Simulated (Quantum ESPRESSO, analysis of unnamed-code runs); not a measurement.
# V_N in BN (F-43m): configuration coordinates (+2/+1) (Quantum ESPRESSO)

How strongly does a change of charge (+2/+1) at V_N couple to the lattice of BN (F-43m)? Model: a cell of 64 host atoms with 1 N taken out.

Method: Quantum ESPRESSO plane-wave DFT, PBE, GBRV 1.5 PBE potentials; two charge states of a defect supercell and the line between their minima, in Quantum ESPRESSO 7.5.

**1. The structure**

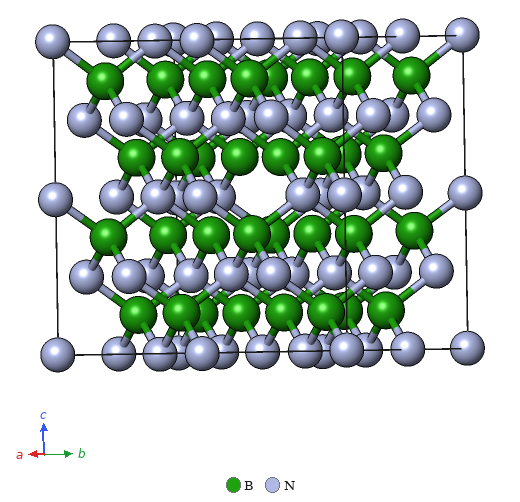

The starting structure, seen slightly off an axis (boron green, nitrogen light blue). Bonds to atoms that aren't drawn are left out. Some periodic images of atoms are drawn too.

The cell holds 63 atoms: 32 B and 31 N. Cell: a = 7.249 Å, b = 7.249 Å, c = 7.249 Å, α = 90.0°, β = 90.0°, γ = 90.0°. It derives from BN. Nearest the centre at fractional (0.375, 0.375, 0.375): B33 at 1.54 Å, B56 at 1.54 Å, B11 at 1.57 Å, B18 at 1.57 Å, N45 at 2.55 Å, N7 at 2.56 Å, N5 at 2.56 Å, N36 at 2.56 Å. The cell carries charge +2.

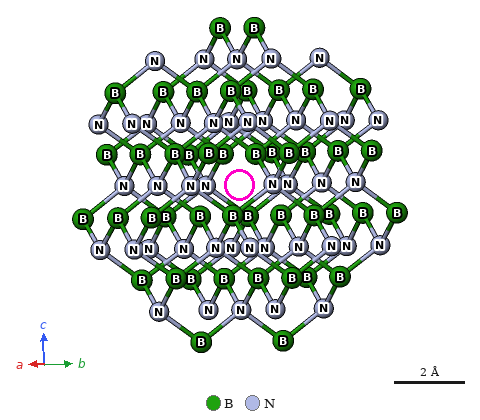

The atoms within 5 Å of the centre. A ring marks the centre wherever it is empty.

The host's cell was relaxed beforehand at this level; the supercell's shortest repeat is 7.2 Å, and it is sampled at the zone centre.

**2. Relaxation at charge +2**

Each charge is relaxed from slightly displaced atoms, without symmetry and at a held total moment; a net charge is offset by a uniform background.

pw.in

```
&CONTROL
  calculation = 'relax'
  prefix = 'pwscf'
  outdir = './tmp'
  pseudo_dir = './pseudo'
  tprnfor = .true.
  disk_io = 'low'
  nstep = 90
  forc_conv_thr = 0.00047
  etot_conv_thr = 0.0001
/
&SYSTEM
  ibrav = 0
  nat = 63
  ntyp = 2
  ecutwfc = 45
  ecutrho = 360
  nbnd = 133
  occupations = 'smearing'
  smearing = 'fd'
  degauss = 0.00073499
  nspin = 2
  starting_magnetization(1) = 0.1667
  starting_magnetization(2) = 0.1
  tot_magnetization = 1
  tot_charge = 2
  nosym = .true.
/
&ELECTRONS
  conv_thr = 6d-08
  electron_maxstep = 100
  mixing_beta = 0.3
/
&IONS
  ion_dynamics = 'bfgs'
/
ATOMIC_SPECIES
B     10.8100 b_pbe_v1.4.uspp.F.UPF
N     14.0070 n_pbe_v1.2.uspp.F.UPF
CELL_PARAMETERS angstrom
   7.2487577821    0.0000000000    0.0000000000
   0.0000000000    0.0000000000   -7.2487577821
   0.0000000000    7.2487577821    0.0000000000
ATOMIC_POSITIONS crystal
B      0.0000025456    0.0005672790    0.0006182001
B     -0.0018429196    0.2520520341    0.2490591406
B      0.2501244564    0.0010185328    0.2527733343
B      0.2487160388    0.2492614865    0.0010136400
N      0.1252181358    0.1250605314    0.3730745638
N      0.1264388049    0.3759469535    0.1222183899
N      0.3710657616    0.1288111393    0.1223315337
B     -0.0004864788   -0.0005613328    0.4973772476
B      0.0003243682    0.2552079814    0.7496131800
B      0.2488852720   -0.0002344726    0.7498996360
B      0.2468336593    0.2520248692    0.4990113756
N      0.1233262569    0.1266710477    0.8771953388
N      0.1249327022    0.3762076561    0.6268300857
N      0.3747688529    0.1248680151    0.6252285857
N      0.3724649674    0.3721881594    0.8751575585
B     -0.0032015375    0.4997530183    0.0017783378
B     -0.0013274076    0.7484226407    0.2541395021
B      0.2475182874    0.4988066447    0.2501541979
B      0.2496093494    0.7501376456    0.0014131599
N      0.1263807488    0.6263981615    0.3779767637
N      0.1254203588    0.8747366409    0.1240412683
N      0.3725433145    0.6254059923    0.1238012396
N      0.3768598301    0.8777388026    0.3773698309
B     -0.0016443694    0.5041229543    0.5013386502
B     -0.0009584467    0.7473988337    0.7497986822
B      0.2514265973    0.5007627015    0.7493228907
B      0.2494822656    0.7508857206    0.5031526700
N      0.1243715881    0.6252499127    0.8757296196
N      0.1245917558    0.8750238416    0.6226946385
N      0.3740820885    0.6236485509    0.6274130916
N      0.3749500391    0.8757032989    0.8763830943
B      0.5021771862   -0.0012072048   -0.0000111734
B      0.4973287287    0.2534934347    0.2507173920
B      0.7457882530    0.0018622383    0.2493699399
B      0.7503394777    0.2517211015    0.0046451200
N      0.6237088610    0.1239797977    0.3754250465
N      0.6246349594    0.3735463793    0.1245738642
N      0.8760758553    0.1251638515    0.1228609938
N      0.8750730198    0.3744623097    0.3728179338
B      0.4982246134   -0.0003988530    0.5020115172
B      0.5001848037    0.2502454417    0.7487769732
B      0.7458660235   -0.0007508317    0.7476587558
B      0.7455953135    0.2536132325    0.5017519040
N      0.6265659342    0.1233880181    0.8732503960
N      0.6252709800    0.3724151114    0.6218197966
N      0.8779833536    0.1255668204    0.6248638286
N      0.8746691841    0.3727266724    0.8729820977
B      0.4988765828    0.5016415842   -0.0001059293
B      0.4987044544    0.7473987212    0.2473559777
B      0.7496811435    0.4999724271    0.2519988010
B      0.7485630568    0.7511592974   -0.0006760164
N      0.6250164699    0.6256206340    0.3742234528
N      0.6221472877    0.8715772255    0.1233303775
N      0.8736110036    0.6243019638    0.1228187426
N      0.8779120966    0.8754314984    0.3719911583
B      0.4986920810    0.4984792014    0.4963558870
B      0.4999514870    0.7515567732    0.7501478360
B      0.7509410940    0.5002957125    0.7488840212
B      0.7477066537    0.7472363571    0.4974834941
N      0.6239506381    0.6250699232    0.8756035800
N      0.6240871294    0.8736961574    0.6239488662
N      0.8743753393    0.6249540165    0.6246866146
N      0.8774345723    0.8742082776    0.8764081950
K_POINTS gamma
```

Started as:

```
OMP_NUM_THREADS=1 mpirun -n 4 pw.x -in pw.in > pw.out
```

The program printed:

```text
[shortened: banners, details of potentials and solvers, and blank lines are left out]
     gamma-point specific algorithms are used
     bravais-lattice index     =            0
     lattice parameter (alat)  =      13.6982  a.u.
     unit-cell volume          =    2570.3210 (a.u.)^3
     number of atoms/cell      =           63
     number of atomic types    =            2
     number of electrons       =       249.00 (up: 125.00, down: 124.00)
     number of Kohn-Sham states=          133
     kinetic-energy cutoff     =      45.0000  Ry
     charge density cutoff     =     360.0000  Ry
     scf convergence threshold =      6.0E-08
     mixing beta               =       0.3000
     number of iterations used =            8  plain     mixing
     energy convergence thresh.=      1.0E-04
     force convergence thresh. =      4.7E-04
     Exchange-correlation= SLA  PW   PBE  PBE
                           (   1   4   3   4   0   0   0)
     nstep                     =           90
     crystal axes: (cart. coord. in units of alat)
               a(1) = (   1.000000   0.000000   0.000000 )
               a(2) = (   0.000000   0.000000  -1.000000 )
               a(3) = (   0.000000   1.000000   0.000000 )
     PseudoPot. # 1 for B  read from file:
     b_pbe_v1.4.uspp.F.UPF
     Pseudo is Ultrasoft + core correction, Zval =  3.0
     PseudoPot. # 2 for N  read from file:
     n_pbe_v1.2.uspp.F.UPF
     Pseudo is Ultrasoft + core correction, Zval =  5.0
     atomic species   valence    mass     pseudopotential
     B                 3.00    10.81000     B ( 1.00)
     N                 5.00    14.00700     N ( 1.00)
     Starting magnetic structure
     atomic species   magnetization
     B               0.167
     N               0.100
     No symmetry found
     site n.     atom                  positions (alat units)
         1        B      tau(   1) = (   0.0000025   0.0006182  -0.0005673  )
         2        B      tau(   2) = (  -0.0018429   0.2490591  -0.2520520  )
         3        B      tau(   3) = (   0.2501245   0.2527733  -0.0010185  )
         4        B      tau(   4) = (   0.2487160   0.0010136  -0.2492615  )
[...]
number of k points=     1  Fermi-Dirac smearing, width (Ry)=  0.0007
                       cart. coord. in units 2pi/alat
        k(    1) = (   0.0000000   0.0000000   0.0000000), wk =   1.0000000
     Dense  grid:   148350 G-vectors     FFT dimensions: (  90,  90,  90)
     Smooth grid:    52472 G-vectors     FFT dimensions: (  60,  60,  60)
     Generating pointlists ...
     new r_m :   0.0855 (alat units)  1.1718 (a.u.) for type    1
     new r_m :   0.0855 (alat units)  1.1718 (a.u.) for type    2
     starting charge     250.9907, renormalised to     249.0000
     Self-consistent Calculation
     iteration #  1     ecut=    45.00 Ry     beta= 0.30
     total energy              =    -834.64734739 Ry
     estimated scf accuracy    <       9.08673304 Ry
     total magnetization       =     1.00 Bohr mag/cell
     absolute magnetization    =     1.32 Bohr mag/cell
     iteration #  2     ecut=    45.00 Ry     beta= 0.30
     total energy              =    -835.42548900 Ry
     estimated scf accuracy    <       1.37737904 Ry
     total magnetization       =     1.00 Bohr mag/cell
[...]
[... 138 further cycles ...]
[...]
iteration #  5     ecut=    45.00 Ry     beta= 0.30
     total energy              =    -835.82883323 Ry
     estimated scf accuracy    <          3.7E-09 Ry
     total magnetization       =     1.00 Bohr mag/cell
     absolute magnetization    =     1.08 Bohr mag/cell
     iteration #  6     ecut=    45.00 Ry     beta= 0.30
     Magnetic moment per site  (integrated on atomic sphere of radius R)
     atom   1 (R=0.086)  charge=  0.9177  magn=  0.0003
     atom   2 (R=0.086)  charge=  0.9150  magn=  0.0012
     atom   3 (R=0.086)  charge=  0.9149  magn=  0.0012
     atom   4 (R=0.086)  charge=  0.9150  magn=  0.0012
[...]
End of self-consistent calculation
 ------ SPIN UP ------------
          k = 0.0000 0.0000 0.0000 (  6567 PWs)   bands (ev):
    -9.2628  -7.4480  -7.4478  -7.4467  -7.3762  -7.3759  -7.0118  -5.8430
    -5.8428  -5.8420  -5.7482  -5.7477  -5.7475  -5.7007  -5.7002  -5.7000
    -5.6944  -5.6939  -5.2111  -5.1628  -5.1621  -5.1619  -4.4661  -3.9161
    -3.9160  -3.5608  -3.5606  -3.5604  -3.5513  -3.4966  -3.4963  -0.0807
[...]
------ SPIN DOWN ----------
          k = 0.0000 0.0000 0.0000 (  6567 PWs)   bands (ev):
    -9.2463  -7.4276  -7.4274  -7.4263  -7.3674  -7.3672  -6.9959  -5.8220
    -5.8218  -5.8210  -5.7368  -5.7364  -5.7361  -5.6900  -5.6899  -5.6895
    -5.6894  -5.6892  -5.2028  -5.1572  -5.1565  -5.1564  -4.4461  -3.9050
    -3.9049  -3.5540  -3.5538  -3.5536  -3.5457  -3.4937  -3.4935  -0.0446
[...]
the spin up/dw Fermi energies are    14.4818   11.0755 ev
!    total energy              =    -835.82883323 Ry
     estimated scf accuracy    <          4.9E-10 Ry
     smearing contrib. (-TS)   =       0.00000000 Ry
     internal energy E=F+TS    =    -835.82883323 Ry
     The total energy is F=E-TS. E is the sum of the following terms:
     one-electron contribution =     106.88666222 Ry
     hartree contribution      =     126.30555889 Ry
     xc contribution           =    -265.91876592 Ry
     ewald contribution        =    -803.10228843 Ry
     total magnetization       =     1.00 Bohr mag/cell
     absolute magnetization    =     1.08 Bohr mag/cell
     convergence has been achieved in   6 iterations
     Forces acting on atoms (cartesian axes, Ry/au):
     atom    1 type  1   force =    -0.00004706    0.00009535    0.00006830
     atom    2 type  1   force =     0.00006038    0.00009297    0.00007059
     atom    3 type  1   force =    -0.00011156    0.00016835   -0.00008619
     atom    4 type  1   force =     0.00007047   -0.00012315   -0.00006462
[...]
Total force =     0.002235     Total SCF correction =     0.000034
     Energy error            =      1.4E-05 Ry
     Gradient error          =      4.7E-04 Ry/Bohr
     number of scf cycles    =  17
     number of bfgs steps    =  16
     energy             old  =    -835.8288197049 Ry
     energy             new  =    -835.8288332323 Ry
     CASE: energy            _new < energy            _old
     new trust radius        =       0.0023036284 bohr
     new conv_thr            =       0.0000000006 Ry
ATOMIC_POSITIONS (crystal)
B               -0.0007222419        0.0001369888       -0.0002024742
B               -0.0013612373        0.2510685987        0.2507158562
B                0.2502257351       -0.0005002069        0.2507184388
B                0.2502165903        0.2510712039       -0.0008304162
[...]
Generating pointlists ...
     Self-consistent Calculation
     iteration #  1     ecut=    45.00 Ry     beta= 0.30
     total energy              =    -835.82883885 Ry
     estimated scf accuracy    <       0.00000171 Ry
     total magnetization       =     1.00 Bohr mag/cell
     absolute magnetization    =     1.08 Bohr mag/cell
     iteration #  2     ecut=    45.00 Ry     beta= 0.30
     total energy              =    -835.82883875 Ry
     estimated scf accuracy    <       0.00000058 Ry
     total magnetization       =     1.00 Bohr mag/cell
[...]
iteration #  5     ecut=    45.00 Ry     beta= 0.30
     total energy              =    -835.82883884 Ry
     estimated scf accuracy    <          2.0E-09 Ry
     total magnetization       =     1.00 Bohr mag/cell
     absolute magnetization    =     1.08 Bohr mag/cell
     iteration #  6     ecut=    45.00 Ry     beta= 0.30
     Magnetic moment per site  (integrated on atomic sphere of radius R)
     atom   1 (R=0.086)  charge=  0.9178  magn=  0.0003
     atom   2 (R=0.086)  charge=  0.9150  magn=  0.0012
     atom   3 (R=0.086)  charge=  0.9150  magn=  0.0012
     atom   4 (R=0.086)  charge=  0.9150  magn=  0.0012
[...]
End of self-consistent calculation
 ------ SPIN UP ------------
          k = 0.0000 0.0000 0.0000 (  6567 PWs)   bands (ev):
    -9.2628  -7.4479  -7.4478  -7.4468  -7.3759  -7.3758  -7.0122  -5.8429
    -5.8428  -5.8420  -5.7482  -5.7474  -5.7473  -5.7007  -5.7005  -5.7003
    -5.6940  -5.6938  -5.2115  -5.1628  -5.1623  -5.1622  -4.4659  -3.9160
    -3.9159  -3.5609  -3.5607  -3.5605  -3.5517  -3.4966  -3.4965  -0.0808
[...]
------ SPIN DOWN ----------
          k = 0.0000 0.0000 0.0000 (  6567 PWs)   bands (ev):
    -9.2463  -7.4275  -7.4275  -7.4264  -7.3671  -7.3671  -6.9964  -5.8219
    -5.8218  -5.8209  -5.7368  -5.7361  -5.7359  -5.6901  -5.6899  -5.6897
    -5.6894  -5.6892  -5.2032  -5.1572  -5.1568  -5.1566  -4.4459  -3.9049
    -3.9048  -3.5541  -3.5538  -3.5536  -3.5462  -3.4937  -3.4936  -0.0447
[...]
the spin up/dw Fermi energies are    14.4818   11.0754 ev
!    total energy              =    -835.82883884 Ry
     estimated scf accuracy    <          1.5E-10 Ry
     smearing contrib. (-TS)   =       0.00000000 Ry
     internal energy E=F+TS    =    -835.82883884 Ry
     The total energy is F=E-TS. E is the sum of the following terms:
     one-electron contribution =     106.88410683 Ry
     hartree contribution      =     126.30662460 Ry
     xc contribution           =    -265.91884241 Ry
     ewald contribution        =    -803.10072786 Ry
     total magnetization       =     1.00 Bohr mag/cell
     absolute magnetization    =     1.08 Bohr mag/cell
     convergence has been achieved in   6 iterations
     Forces acting on atoms (cartesian axes, Ry/au):
     atom    1 type  1   force =    -0.00001155    0.00000869    0.00003898
     atom    2 type  1   force =    -0.00000891    0.00007021    0.00002264
     atom    3 type  1   force =    -0.00007482    0.00007816    0.00002716
     atom    4 type  1   force =    -0.00002527    0.00000921    0.00003296
[...]
Total force =     0.001387     Total SCF correction =     0.000023
     Energy error            =      5.6E-06 Ry
     Gradient error          =      3.5E-04 Ry/Bohr
     bfgs converged in  18 scf cycles and  17 bfgs steps
     (criteria: energy <  1.0E-04 Ry, force <  4.7E-04 Ry/Bohr)
     End of BFGS Geometry Optimization
     Final energy             =    -835.8288388417 Ry
Begin final coordinates
ATOMIC_POSITIONS (crystal)
B               -0.0007222419        0.0001369888       -0.0002024742
B               -0.0013612373        0.2510685987        0.2507158562
B                0.2502257351       -0.0005002069        0.2507184388
B                0.2502165903        0.2510712039       -0.0008304162
[...]
End final coordinates
   JOB DONE.
```

Elapsed: 3.5 min, on 4 MPI ranks of Arm Neoverse V2, shared host; peak memory 0.65 GiB; 14 min of CPU time.

Step by step:

| step | energy less that of the first step (eV) |
| --- | --- |
| 0 | 0.0000 |
| 1 | -1.0391 |
| 2 | -1.1942 |
| 3 | -1.2639 |
| 4 | -1.2928 |
| 5 | -1.3440 |
| 6 | -1.4895 |
| 7 | -1.6224 |
| 8 | -1.8352 |
| 9 | -1.9428 |
| 10 | -2.0234 |
| 11 | -2.0583 |
| 12 | -2.0704 |
| 13 | -2.0744 |
| 14 | -2.0757 |
| 15 | -2.0762 |
| 16 | -2.0764 |
| 17 | -2.0765 |

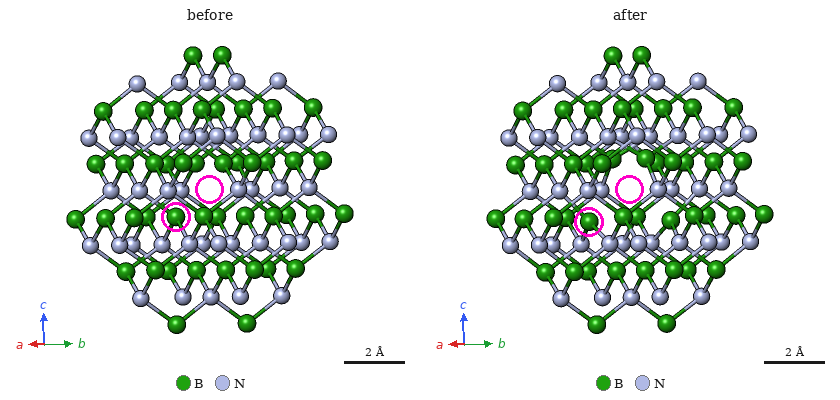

Before and after: the atoms that start within 5 Å of the centre. B33, which moves most, is ringed if it is among them. A ring with no atom in it marks the empty centre.

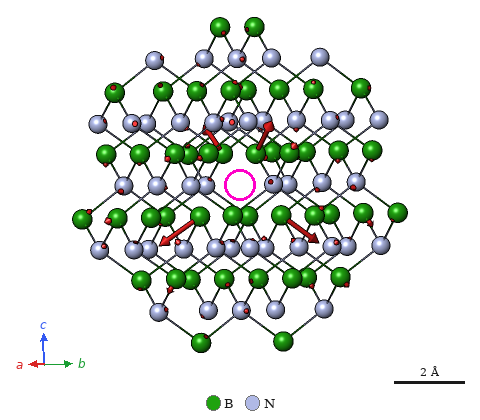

Displacements in the relaxation near the centre, exaggerated; the longest in the cell stands for 0.28 Å. A ring marks the centre wherever it is empty.

The atoms that moved most (Å):

```csv
atom,dx,dy,dz,length
B33,0.158,-0.150,0.168,0.275
B56,0.148,0.170,-0.156,0.274
B11,-0.126,0.150,0.157,0.251
B18,-0.131,-0.146,-0.154,0.249
B9,-0.022,0.017,0.052,0.059
B35,0.008,-0.050,0.027,0.057
B59,0.027,0.033,-0.036,0.056
B17,-0.011,-0.047,-0.028,0.055
```

Levels next to the filling edge at the end (bands from 1, the run's own zero):

| spin | band | energy (eV) | filled by count |
| --- | --- | --- | --- |
| up | 121 | 8.984 | yes |
| up | 122 | 10.496 | yes |
| up | 123 | 10.496 | yes |
| up | 124 | 10.496 | yes |
| up | 125 | 11.203 | yes |
| up | 126 | 15.356 | no |
| up | 127 | 15.356 | no |
| up | 128 | 15.359 | no |
| up | 129 | 15.520 | no |
| up | 130 | 15.520 | no |
| down | 120 | 8.997 | yes |
| down | 121 | 8.997 | yes |
| down | 122 | 10.519 | yes |
| down | 123 | 10.519 | yes |
| down | 124 | 10.519 | yes |
| down | 125 | 12.041 | no |
| down | 126 | 15.542 | no |
| down | 127 | 15.542 | no |
| down | 128 | 15.744 | no |
| down | 129 | 15.952 | no |

First to last step the energy falls by 2.076 eV; the largest move, 0.28 Å, is that of B33 and 1 other atom alike.

[end of part 1 of 2]

[Logs are printed without paths, hosts, clocks, repeated set-up lines and the standing remarks that a program may print on its own settings, such as how far it seeks lower states.]

[Hosts, paths, dates, database ids (printed as entryN), source tags and the programs' standing remarks are cut or masked in the printed files.]
